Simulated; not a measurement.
# Be3V: one candidate structure, part 2 of 4

Aim: relax Be3V from this start, Ni3Sn (D0_19) type (P6_3/mmc, No. 194), and see where it ends.

DFT PBE, scalar-relativistic, plane waves, PAW. The steps go on from the part before.

### Step 3. A loose first relaxation

Contents of input.yaml:

```yaml
crystal:
  lattice:
    - [4.7032629095, 0.0, 0.0]
    - [-2.3516314547, 4.0731451603, 0.0]
    - [0.0, 0.0, 3.7750941622]
  atoms:
    - { symbol: Be, position: [0.833, 0.666, 0.25] }
    - { symbol: Be, position: [0.167, 0.833, 0.75] }
    - { symbol: Be, position: [0.334, 0.167, 0.25] }
    - { symbol: Be, position: [0.167, 0.334, 0.75] }
    - { symbol: Be, position: [0.833, 0.167, 0.25] }
    - { symbol: Be, position: [0.666, 0.833, 0.75] }
    - { symbol: V, position: [0.3333333333, 0.6666666667, 0.25] }
    - { symbol: V, position: [0.6666666667, 0.3333333333, 0.75] }
basis:
  ecutwfc: 420
kpoints:
  mp_grid: { grid: [6, 6, 4] }
hamiltonian:
  xc: pbe
scf:
  occupations: { method: gaussian, width: 0.1 }
  lower_state_search: "off"
output:
  forces: true
  stress: true
  eigenvalues: true
relax:
  adjacent_minimum: "off"
  f_tol: 0.04
  max_steps: 70
  cell: { stress_tol: 0.4 }
```

Launch:

```sh
$ dft run input.yaml --threads 1 --pin off --max-ram 2560MiB --backend cpu --events-out ev --progress --plain --runs-dir out
```

The log of the run:

```text
Warning: RAYON_NUM_THREADS=1 ignored (pool sized by the plan → 1); use --threads N
Engine: dft, x86_64-unknown-linux-gnu
Pseudopotentials: kind: paw
Pseudopotential: Be, paw, valence charge 2, recommended cutoff 420 eV (normal), Be.paw
Pseudopotential: V, paw, valence charge 13, recommended cutoff 420 eV (normal), V.paw
Functional definition: PBE
  parameter kappa = 0.804
  parameter beta = 0.06672455060314922
  exchange = pbe_x(kappa = kappa, mu = beta*pi^2/3)
  correlation = pbe_c(beta = beta)
Crystal: 8 atoms, lattice volume = 72.320 Å³
Basis set: ecut = 420 eV, 1387 PW (Γ), exchange–correlation on 64×64×54 points (8 copies of the dense FFT grid, shifted against one another)
Bands: 27, of which v1, the nominal top of the filled ones, is band 19 counted from 1 (18 counted from 0)
Symmetry: 24 space group operations
Space group: P63/mmc (ITA 194), of the structure as read, at distance tolerance 4.2e-5 Å
k-points: 21 of 144
Non-local potential: Be, projectors of the file, l = 0: 2, l = 1: 2, l = 2: 1
Non-local potential: V, projectors of the file, l = 0: 3, l = 1: 2, l = 2: 3, l = 3: 1
PAW form: soft (Blöchl's): semilocal exchange-correlation on the pseudo side does not see the compensation charge
PAW one-centre angular grid: Be, 110 points (default); XC on 64 Gauss nodes
PAW one-centre angular grid: V, 590 points (default); XC on 64 Gauss nodes
Initial density: superposition of atomic densities (neutral atoms: chi_scale 0, normalization atom), corrected by the library's trained network
Initial wavefunctions: pseudopotential atomic-orbital guess
Functional: x = pbe(κ = 0.804, μ = 0.2195149727645171), c = pbe(β = 0.06672455060314922)
SCF iter   1: F=—  HF=-6381.748971 eV  |F-HF|=—  |Δ(HF+E_count)|=         —  Δρ=5.57e-3  dr2=1.41e-2  ethr=1.77e-3  ⟨swp⟩=5.9  Hψ=2570  notcnv=0  defer=1
preconditioner: auto → Resta (q_TF=auto, 2.451 Å⁻¹)  ε∞=14.7  [insulator: Δε(μ)=0.123 eV  Ē_g=5.537 eV  σ=0.100 eV  W_gap=0.51  n_scr=20 (ndim 8)  ℏωp=20.5 eV  f_vac=0.000  D(μ)=2.72/eV (n_scr^D=20)  ε∞_Penn≈14.7]
SCF iter   2: F=—  HF=-6381.745653 eV  |F-HF|=—  |Δ(HF+E_count)|=   3.32e-3  Δρ=2.45e-3  dr2=2.99e-3  ethr=3.71e-5  ⟨swp⟩=1.0  Hψ=735  notcnv=0  defer=1
SCF iter   3: F=—  HF=-6381.744940 eV  |F-HF|=—  |Δ(HF+E_count)|=   7.13e-4  Δρ=6.45e-4  dr2=2.46e-4  ethr=7.86e-6  ⟨swp⟩=1.6  Hψ=750  notcnv=0  defer=1
SCF iter   4: F=—  HF=-6381.744906 eV  |F-HF|=—  |Δ(HF+E_count)|=   3.41e-5  Δρ=1.04e-4  dr2=6.93e-6  ethr=6.47e-7  ⟨swp⟩=2.2  Hψ=753  notcnv=0  defer=1
SCF iter   5: F=—  HF=-6381.744941 eV  |F-HF|=—  |Δ(HF+E_count)|=   3.52e-5  Δρ=2.09e-5  dr2=2.65e-7  ethr=1.82e-8  ⟨swp⟩=2.3  Hψ=742  notcnv=0  defer=1
SCF iter   6: F=-6381.744941 eV  HF=-6381.744941 eV  |F-HF|=8.55e-10  |Δ(HF+E_count)|=   3.88e-8  Δρ=2.69e-6  dr2=4.76e-9  ethr=2.63e-10  ⟨swp⟩=7.4  Hψ=2130  notcnv=0
SCF 1 converged in 6 iterations: F = -6381.744941 eV  dr2 = 4.76e-9
relax step   1: F+E_penalty+E_count = -6381.74494133 eV  Δ(F+E_penalty+E_count) = +0.000e0 eV  max|allowed force component| = 8.077e-1 eV/Å  Δτ_max = 0.0000 Å  P = +7.455 GPa  Ω = 72.320 Å³  (6 SCF iters, dr2 threshold 1.00e-7 eV, accepted)
Crystal: 8 atoms, lattice volume = 74.231 Å³
Basis set: ecut = 420 eV, 1441 PW (Γ), exchange–correlation on 64×64×54 points (8 copies of the dense FFT grid, shifted against one another)
Initial density: handed on by an earlier stage of this run
Initial wavefunctions: those handed on with the density
iter 1 solved again at ethr=3.38e-4 eV; its pass at ethr=3.10e-3 eV (dr2=1.29e-1 eV) is discarded
SCF iter   1: F=—  HF=-6382.064978 eV  |F-HF|=—  |Δ(HF+E_count)|=         —  Δρ=8.12e-3  dr2=1.30e-1  ethr=3.38e-4  ⟨swp⟩=1.0  Hψ=2986  notcnv=0
preconditioner: auto → Kerker (q_TF=auto, 2.440 Å⁻¹)  [metal: Δε(μ)=0.062 eV  Ē_g=5.421 eV  σ=0.100 eV  W_gap=0.32  n_scr=20 (ndim 8)  ℏωp=20.2 eV  f_vac=0.000  D(μ)=3.25/eV (n_scr^D=26)]
SCF iter   2: F=—  HF=-6382.043937 eV  |F-HF|=—  |Δ(HF+E_count)|=   2.10e-2  Δρ=4.78e-3  dr2=5.16e-2  ethr=3.38e-4  ⟨swp⟩=1.0  Hψ=567  notcnv=0
SCF iter   3: F=—  HF=-6382.027931 eV  |F-HF|=—  |Δ(HF+E_count)|=   1.60e-2  Δρ=6.29e-4  dr2=7.05e-4  ethr=1.36e-4  ⟨swp⟩=2.0  Hψ=770  notcnv=0
SCF iter   4: F=—  HF=-6382.027623 eV  |F-HF|=—  |Δ(HF+E_count)|=   3.08e-4  Δρ=1.89e-4  dr2=2.41e-5  ethr=1.85e-6  ⟨swp⟩=2.0  Hψ=801  notcnv=0
iter 5 did not close the SCF: its close was put off for the readings that it lacked (scf_convergence_deferred on its scf_iter line)
SCF iter   5: F=-6382.027621 eV  HF=-6382.027621 eV  |F-HF|=1.09e-7  |Δ(HF+E_count)|=   1.44e-6  Δρ=3.02e-5  dr2=4.72e-7  ethr=6.35e-8  ⟨swp⟩=2.0  Hψ=685  notcnv=0
SCF iter   6: F=-6382.027621 eV  HF=-6382.027621 eV  |F-HF|=2.72e-9  |Δ(HF+E_count)|=   7.21e-8  Δρ=7.64e-6  dr2=2.28e-8  ethr=1.24e-9  ⟨swp⟩=3.3  Hψ=1929  notcnv=0
SCF 2 converged in 6 iterations: F = -6382.027621 eV  dr2 = 2.28e-8
relax step   2: F+E_penalty+E_count = -6382.02762141 eV  Δ(F+E_penalty+E_count) = -2.827e-1 eV  max|allowed force component| = 3.851e-1 eV/Å  Δτ_max = 0.0462 Å  P = +1.811 GPa  Ω = 74.231 Å³  energy of the carried Pulay correction = -6.620e-4 eV  (6 SCF iters, dr2 threshold 8.00e-7 eV, accepted)
Crystal: 8 atoms, lattice volume = 74.318 Å³
Basis set: ecut = 420 eV, 1471 PW (Γ), exchange–correlation on 64×64×54 points (8 copies of the dense FFT grid, shifted against one another)
iter 1 solved again at ethr=8.93e-4 eV; its pass at ethr=3.10e-3 eV (dr2=3.39e-1 eV) is discarded
SCF iter   1: F=—  HF=-6382.196800 eV  |F-HF|=—  |Δ(HF+E_count)|=         —  Δρ=1.38e-2  dr2=3.43e-1  ethr=8.93e-4  ⟨swp⟩=1.0  Hψ=3009  notcnv=0
preconditioner: auto → Kerker (q_TF=auto, 2.440 Å⁻¹)  [metal: Δε(μ)=0.013 eV  Ē_g=5.432 eV  σ=0.100 eV  W_gap=0.08  n_scr=20 (ndim 8)  ℏωp=20.2 eV  f_vac=0.000  D(μ)=3.92/eV (n_scr^D=32)]
SCF iter   2: F=—  HF=-6382.152702 eV  |F-HF|=—  |Δ(HF+E_count)|=   4.41e-2  Δρ=6.40e-3  dr2=9.57e-2  ethr=8.93e-4  ⟨swp⟩=2.0  Hψ=715  notcnv=0
SCF iter   3: F=—  HF=-6382.130473 eV  |F-HF|=—  |Δ(HF+E_count)|=   2.22e-2  Δρ=1.17e-3  dr2=3.31e-3  ethr=2.52e-4  ⟨swp⟩=2.2  Hψ=748  notcnv=0
SCF iter   4: F=—  HF=-6382.129337 eV  |F-HF|=—  |Δ(HF+E_count)|=   1.14e-3  Δρ=3.18e-4  dr2=9.45e-5  ethr=8.72e-6  ⟨swp⟩=2.0  Hψ=806  notcnv=0
SCF iter   5: F=—  HF=-6382.129011 eV  |F-HF|=—  |Δ(HF+E_count)|=   3.26e-4  Δρ=5.83e-5  dr2=1.95e-6  ethr=2.49e-7  ⟨swp⟩=2.0  Hψ=743  notcnv=0
SCF iter   6: F=-6382.129011 eV  HF=-6382.129011 eV  |F-HF|=4.52e-8  |Δ(HF+E_count)|=   6.53e-8  Δρ=1.11e-5  dr2=8.91e-8  ethr=2.11e-9  ⟨swp⟩=6.4  Hψ=2358  notcnv=0
SCF 3 converged in 6 iterations: F = -6382.129011 eV  dr2 = 8.91e-8
relax step   3: F+E_penalty+E_count = -6382.12901073 eV  Δ(F+E_penalty+E_count) = -1.014e-1 eV  max|allowed force component| = 2.661e-2 eV/Å  Δτ_max = 0.0516 Å  P = +0.765 GPa  Ω = 74.318 Å³  energy of the carried Pulay correction = -6.920e-4 eV  (6 SCF iters, dr2 threshold 8.00e-7 eV, accepted)
Crystal: 8 atoms, lattice volume = 74.732 Å³
Basis set: ecut = 420 eV, 1459 PW (Γ), exchange–correlation on 64×64×54 points (8 copies of the dense FFT grid, shifted against one another)
iter 1 solved again at ethr=1.28e-5 eV; its pass at ethr=3.10e-3 eV (dr2=4.87e-3 eV) is discarded
SCF iter   1: F=—  HF=-6382.133462 eV  |F-HF|=—  |Δ(HF+E_count)|=         —  Δρ=2.03e-3  dr2=4.61e-3  ethr=1.28e-5  ⟨swp⟩=1.2  Hψ=2848  notcnv=0
preconditioner: auto → Kerker (q_TF=auto, 2.437 Å⁻¹)  [metal: Δε(μ)=0.012 eV  Ē_g=5.348 eV  σ=0.100 eV  W_gap=0.07  n_scr=20 (ndim 8)  ℏωp=20.1 eV  f_vac=0.000  D(μ)=3.75/eV (n_scr^D=32)]
SCF iter   2: F=—  HF=-6382.132752 eV  |F-HF|=—  |Δ(HF+E_count)|=   7.10e-4  Δρ=1.05e-3  dr2=1.52e-3  ethr=1.21e-5  ⟨swp⟩=1.0  Hψ=567  notcnv=0
SCF iter   3: F=—  HF=-6382.132354 eV  |F-HF|=—  |Δ(HF+E_count)|=   3.98e-4  Δρ=1.64e-4  dr2=4.94e-5  ethr=4.01e-6  ⟨swp⟩=2.4  Hψ=755  notcnv=0
SCF iter   4: F=—  HF=-6382.132033 eV  |F-HF|=—  |Δ(HF+E_count)|=   3.21e-4  Δρ=4.68e-5  dr2=1.43e-6  ethr=1.30e-7  ⟨swp⟩=2.0  Hψ=751  notcnv=0
iter 5 did not close the SCF: its close was put off for the readings that it lacked (scf_convergence_deferred on its scf_iter line)
SCF iter   5: F=-6382.132033 eV  HF=-6382.132033 eV  |F-HF|=2.43e-8  |Δ(HF+E_count)|=   2.14e-7  Δρ=8.08e-6  dr2=3.94e-8  ethr=3.75e-9  ⟨swp⟩=2.0  Hψ=728  notcnv=0
SCF iter   6: F=-6382.132033 eV  HF=-6382.132033 eV  |F-HF|=4.60e-10  |Δ(HF+E_count)|=   1.11e-9  Δρ=1.78e-6  dr2=1.27e-9  ethr=1.04e-10  ⟨swp⟩=2.0  Hψ=1620  notcnv=0
the search or the solves at the SCF's close seem to have found levels that the self-consistency loop had missed (the run counts 1). By its estimate they hold under 1e-12 electrons; where the run keeps them, the occupations were computed again with them
SCF 4 converged in 6 iterations: F = -6382.132033 eV  dr2 = 1.27e-9
relax step   4: F+E_penalty+E_count = -6382.13203273 eV  Δ(F+E_penalty+E_count) = -3.022e-3 eV  max|allowed force component| = 2.820e-2 eV/Å  Δτ_max = 0.0065 Å  P = -0.100 GPa  Ω = 74.732 Å³  energy of the carried Pulay correction = -8.329e-4 eV  (6 SCF iters, dr2 threshold 8.00e-7 eV, accepted)
Crystal: 8 atoms, lattice volume = 74.662 Å³
Basis set: ecut = 420 eV, 1483 PW (Γ), exchange–correlation on 64×64×54 points (8 copies of the dense FFT grid, shifted against one another)
iter 1 solved again at ethr=6.74e-7 eV; its pass at ethr=3.10e-3 eV (dr2=2.56e-4 eV) is discarded
SCF iter   1: F=—  HF=-6382.133232 eV  |F-HF|=—  |Δ(HF+E_count)|=         —  Δρ=5.58e-4  dr2=2.77e-4  ethr=6.74e-7  ⟨swp⟩=3.0  Hψ=2666  notcnv=0
preconditioner: auto → Kerker (q_TF=auto, 2.438 Å⁻¹)  [metal: Δε(μ)=0.011 eV  Ē_g=5.350 eV  σ=0.100 eV  W_gap=0.06  n_scr=20 (ndim 8)  ℏωp=20.2 eV  f_vac=0.000  D(μ)=3.77/eV (n_scr^D=32)]
SCF iter   2: F=—  HF=-6382.132896 eV  |F-HF|=—  |Δ(HF+E_count)|=   3.36e-4  Δρ=2.74e-4  dr2=7.76e-5  ethr=6.74e-7  ⟨swp⟩=1.0  Hψ=568  notcnv=0
SCF iter   3: F=—  HF=-6382.132875 eV  |F-HF|=—  |Δ(HF+E_count)|=   2.10e-5  Δρ=5.36e-5  dr2=3.87e-6  ethr=2.04e-7  ⟨swp⟩=2.0  Hψ=729  notcnv=0
iter 4 did not close the SCF: its close was put off for the readings that it lacked (scf_convergence_deferred on its scf_iter line)
SCF iter   4: F=-6382.132874 eV  HF=-6382.132874 eV  |F-HF|=1.03e-7  |Δ(HF+E_count)|=   1.24e-6  Δρ=1.25e-5  dr2=1.23e-7  ethr=1.02e-8  ⟨swp⟩=2.0  Hψ=731  notcnv=0
iter 5 did not close the SCF: its close was put off for the readings that it lacked (scf_convergence_deferred on its scf_iter line)
SCF iter   5: F=-6382.132874 eV  HF=-6382.132874 eV  |F-HF|=2.72e-9  |Δ(HF+E_count)|=   2.01e-8  Δρ=3.11e-6  dr2=4.36e-9  ethr=3.25e-10  ⟨swp⟩=2.0  Hψ=733  notcnv=0
SCF iter   6: F=-6382.132874 eV  HF=-6382.132874 eV  |F-HF|=1.51e-10  |Δ(HF+E_count)|=  8.31e-10  Δρ=6.94e-7  dr2=3.09e-10  ethr=1.15e-11  ⟨swp⟩=1.0  Hψ=1627  notcnv=0
SCF 5 converged in 6 iterations: F = -6382.132874 eV  dr2 = 3.09e-10
relax step   5: F+E_penalty+E_count = -6382.13287374 eV  Δ(F+E_penalty+E_count) = -8.410e-4 eV  max|allowed force component| = 4.397e-3 eV/Å  Δτ_max = 0.0010 Å  P = +0.018 GPa  Ω = 74.662 Å³  energy of the carried Pulay correction = -8.093e-4 eV  (6 SCF iters, dr2 threshold 8.00e-7 eV, accepted)
Basis set: ecut = 420 eV, 1483 PW (Γ), exchange–correlation on 72×72×50 points (8 copies of the dense FFT grid, shifted against one another)
Initial wavefunctions: pseudopotential atomic-orbital guess (no wavefunctions were taken with the density)
iter 1 solved again at ethr=4.62e-7 eV; its pass at ethr=3.10e-3 eV (dr2=1.76e-4 eV) is discarded
SCF iter   1: F=—  HF=-6382.134247 eV  |F-HF|=—  |Δ(HF+E_count)|=         —  Δρ=1.76e-4  dr2=7.92e-7  ethr=4.62e-7  ⟨swp⟩=2.4  Hψ=3707  notcnv=0
preconditioner: auto → Kerker (q_TF=auto, 2.438 Å⁻¹)  [metal: Δε(μ)=0.010 eV  Ē_g=5.348 eV  σ=0.100 eV  W_gap=0.06  n_scr=20 (ndim 8)  ℏωp=20.2 eV  f_vac=0.000  D(μ)=3.77/eV (n_scr^D=32)]
SCF iter   2: F=—  HF=-6382.134215 eV  |F-HF|=—  |Δ(HF+E_count)|=   3.15e-5  Δρ=9.03e-5  dr2=2.59e-7  ethr=2.09e-9  ⟨swp⟩=2.0  Hψ=805  notcnv=0
iter 3 did not close the SCF: its close was put off for the readings that it lacked (scf_convergence_deferred on its scf_iter line)
SCF iter   3: F=-6382.134223 eV  HF=-6382.134223 eV  |F-HF|=5.80e-10  |Δ(HF+E_count)|=   7.46e-6  Δρ=2.79e-6  dr2=3.83e-9  ethr=6.81e-10  ⟨swp⟩=2.8  Hψ=915  notcnv=0
iter 4 did not close the SCF: its close was put off for the readings that it lacked (scf_convergence_deferred on its scf_iter line)
SCF iter   4: F=-6382.134223 eV  HF=-6382.134223 eV  |F-HF|=1.27e-10  |Δ(HF+E_count)|=   2.43e-9  Δρ=1.13e-6  dr2=8.53e-10  ethr=1.01e-11  ⟨swp⟩=2.1  Hψ=731  notcnv=0
iter 5 did not close the SCF: its close was put off for the readings that it lacked (scf_convergence_deferred on its scf_iter line)
SCF iter   5: F=-6382.134223 eV  HF=-6382.134223 eV  |F-HF|=9.09e-12  |Δ(HF+E_count)|=  2.56e-10  Δρ=1.26e-7  dr2=7.42e-12  ethr=2.25e-12  ⟨swp⟩=2.5  Hψ=918  notcnv=0
SCF iter   6: F=-6382.134223 eV  HF=-6382.134223 eV  |F-HF|=9.09e-13  |Δ(HF+E_count)|=  1.64e-11  Δρ=3.51e-8  dr2=5.10e-13  ethr=1.00e-12  ⟨swp⟩=1.0  Hψ=1219  notcnv=0
SCF 6 converged in 6 iterations: F = -6382.134223 eV  dr2 = 5.10e-13
relax step   6: F+E_penalty+E_count = -6382.13422277 eV  Δ(F+E_penalty+E_count) = -1.349e-3 eV  max|allowed force component| = 4.653e-3 eV/Å  Δτ_max = 0.0000 Å  P = +0.048 GPa  Ω = 74.662 Å³  stress off target by 7.41e-2 GPa  SCF on the basis re-selected at this cell (its energy is not comparable with the rows above)  (6 SCF iters)
basis re-selected at this cell: Δ(F+E_penalty+E_count) = -1.349e-3 eV, ΔP = +0.030 GPa vs the last step (what re-selecting the basis moved, of the pressure what is left beyond the Pulay correction that the steps carried, after the strain that the cell walked since its last selection, with what the two solves' SCF thresholds leave and, on support functions, any second-order correction that the steps lacked; it is no measure of the basis error at this ecutwfc). The dense FFT grid was sized anew with the basis: this SCF ran on 36×36×25 points, the steps before it on 32×32×27, so part of this shift can come from that change (see relax.cell in the input reference). This SCF's stress stands 7.41e-2 GPa from its target on what of the cell is left free (relax.cell.stress_tol is 4.00e-1 GPa) and its largest allowed force component is 4.65e-3 eV/Å (relax.f_tol is 4.00e-2 eV/Å): within both
SCF converged after 6 iterations
Free energy (F): -6382.134223 eV
Harris-Foulkes:  -6382.134223 eV  (|F-HF|=9.09e-13)
Internal energy: -6382.115360 eV  (E = F + TS)
E sigma→0 (E₀):  -6382.124791 eV
Entropy (-TS):   -0.018863 eV (-2.358 meV/atom)
Fermi energy:    10.650363 eV
--- Per-component energies (eV) ---
  E_band       = -375.372590
  E_kinetic    = 797.592668
  E_local      = -2731.700988  (includes V_loc(G=0)·N_el)
  E_nonlocal   = -63.064490
  E_hartree    = 1241.254650
  E_xc         = -379.822679
  E_vxc        = -455.866605  (∫ρ·V_xc dr)
  E_paw        = -2583.545077  (= ΣΔE_a)
  E_vpaw       = -404.843010  (= ΣTr[D̂ρ^β])
  E_aug_tail   = 0.000520  (compensation charges beyond the density's cutoff)
  E_ewald      = -2662.829963
  E_smearing   = -0.018863  (= −TS)
  E_closure    = -0.000000  (closes the sum)
  Σ components = -6382.134223   (vs F -6382.134223, Δ=0.00e0)
--- Forces (eV/Å), atoms counted from 1 ---
  atom   1  Be    -0.00000000    -0.00465273    -0.00000000
  atom   2  Be     0.00402939    -0.00232637     0.00000000
  atom   3  Be     0.00402939     0.00232637     0.00000000
  atom   4  Be     0.00000000     0.00465273     0.00000000
  atom   5  Be    -0.00402939     0.00232637     0.00000000
  atom   6  Be    -0.00402939    -0.00232637    -0.00000000
  atom   7  V      0.00000000     0.00000000     0.00000000
  atom   8  V     -0.00000000    -0.00000000    -0.00000000
  max |Σ_I F_I| component: 9.54e-18 eV/Å
--- Stress (GPa, compression-positive) ---
        0.074096       0.000000       0.000000
        0.000000       0.074096       0.000000
        0.000000       0.000000      -0.004414
  P = ⅓ Tr σ = 0.0479 GPa (0.479 kbar)
--- Band table (eV; the first three rows and the last of 21) ---
  k-point 0: bands = ["-53.3076", "-53.2964", "-27.2837", "-27.2445", "-27.1431", "-27.1431", "-27.0933", "-27.0933", "1.2285", "6.2928", "7.1549", "7.1549", "7.3212", "7.9296", "7.9296", "8.5836", "10.0148", "10.0148", "10.5542", "10.5542", "11.4132", "11.4132", "11.6670", "11.9389", "13.3984", "13.3984", "16.1620"]
  k-point 1: bands = ["-53.3054", "-53.2975", "-27.2898", "-27.2621", "-27.1350", "-27.1350", "-27.0998", "-27.0998", "1.8093", "5.9921", "7.0405", "7.4634", "7.4634", "8.0263", "8.0263", "8.4028", "9.4323", "9.4323", "9.8127", "9.8127", "11.6728", "11.6728", "11.7491", "12.7126", "13.2139", "13.2139", "16.5301"]
  k-point 2: bands = ["-53.3009", "-53.3009", "-27.2878", "-27.2878", "-27.1166", "-27.1166", "-27.1166", "-27.1166", "3.4777", "3.4777", "8.2170", "8.2170", "8.2170", "8.2170", "8.7264", "8.7264", "8.7435", "8.7435", "8.7435", "8.7435", "11.5564", "11.5564", "12.4788", "12.4788", "12.4788", "12.4788", "16.0204"]
  k-point 20: bands = ["-53.3009", "-53.3009", "-27.2927", "-27.2927", "-27.1161", "-27.1161", "-27.1110", "-27.1110", "4.6406", "4.6406", "5.6863", "5.6863", "6.5863", "6.5863", "8.9473", "8.9473", "9.0502", "9.0502", "11.1972", "11.1972", "11.6718", "11.6718", "11.7424", "11.7424", "14.0837", "14.0837", "15.7826"]
--- Relaxed structure (5 steps of the walk, 5 accepted, 1 SCFs on fresh bases) ---
  F+E_penalty+E_count = -6382.13422277 eV   max|allowed force component| = 4.653e-3 eV/Å   (the final SCF, on the basis selected at the relaxed cell)
  cell:  # Å, volume = 74.6625 Å³
    - [4.8699730365642155, -2.9890717604735454e-11, 0.0]
    - [-2.434986518256222, 4.217520365424798, 0.0]
    - [0.0, 0.0, 3.6351181968960535]
  atoms:
    - { symbol: Be, position: [0.8459204685888859, 0.6918409371777715, 0.25000000000000006] }
    - { symbol: Be, position: [0.1540795314111144, 0.8459204685888857, 0.7500000000000001] }
    - { symbol: Be, position: [0.30815906282222877, 0.15407953141111436, 0.25000000000000006] }
    - { symbol: Be, position: [0.1540795314111144, 0.30815906282222877, 0.7500000000000001] }
    - { symbol: Be, position: [0.8459204685888857, 0.15407953141111438, 0.25000000000000006] }
    - { symbol: Be, position: [0.6918409371777714, 0.8459204685888856, 0.7500000000000001] }
    - { symbol: V, position: [0.3333333333333334, 0.6666666666666667, 0.25000000000000006] }
    - { symbol: V, position: [0.6666666666666669, 0.33333333333333326, 0.7500000000000001] }
```

It took 8.3 s on 1 thread of Intel Xeon 6975P-C (Granite Rapids), shared host; peak memory 0.39 GiB.

Relaxation path:

```
step  E - E(step 1) (eV/cell)  largest force component (eV/Å)  pressure (GPa)  volume (Å³)
   1                   0.0000                          0.8077            7.46        72.32
   2                  -0.2827                          0.3851            1.81        74.23
   3                  -0.3841                          0.0266            0.77        74.32
   4                  -0.3871                          0.0282           -0.10        74.73
   5                  -0.3879                          0.0044            0.02        74.66
   6                  -0.3893                          0.0047            0.05        74.66
```

Step 1 is the start. Step 6 repeats the geometry before it on a plane-wave basis chosen anew for that cell, so its energy need not be comparable with the rows above.

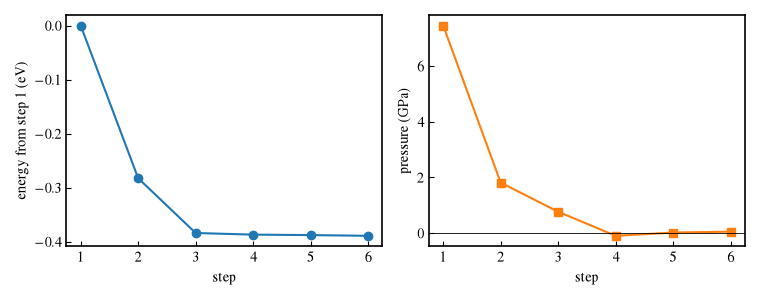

Energy and pressure along the relaxation.

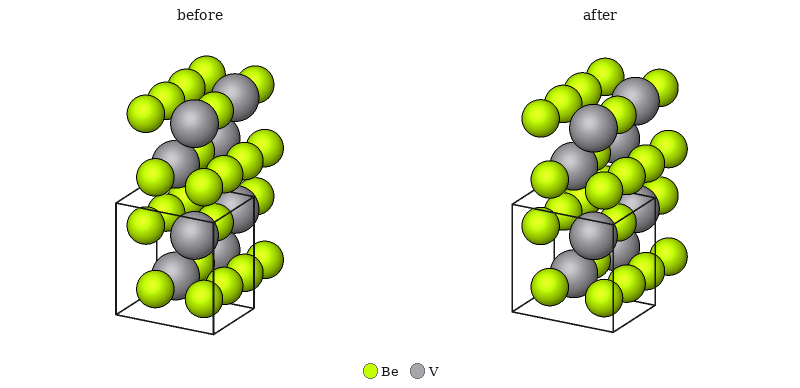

Before and after, at one scale.

|  | before | after | change |
| --- | --- | --- | --- |
| a (Å) | 4.703 | 4.870 | +3.5 % |
| b (Å) | 4.703 | 4.870 | +3.5 % |
| c (Å) | 3.775 | 3.635 | -3.7 % |
| volume (Å³/atom) | 9.04 | 9.33 | +3.2 % |
| shortest distance (Å) | 2.324 | 2.234 | -3.8 % |
| space group (0.01 Å) | P6_3/mmc | P6_3/mmc | same |

The run keeps the 24 symmetry operations of the start, so it could not have lowered the symmetry.

(Continued in part 3 of 4.)
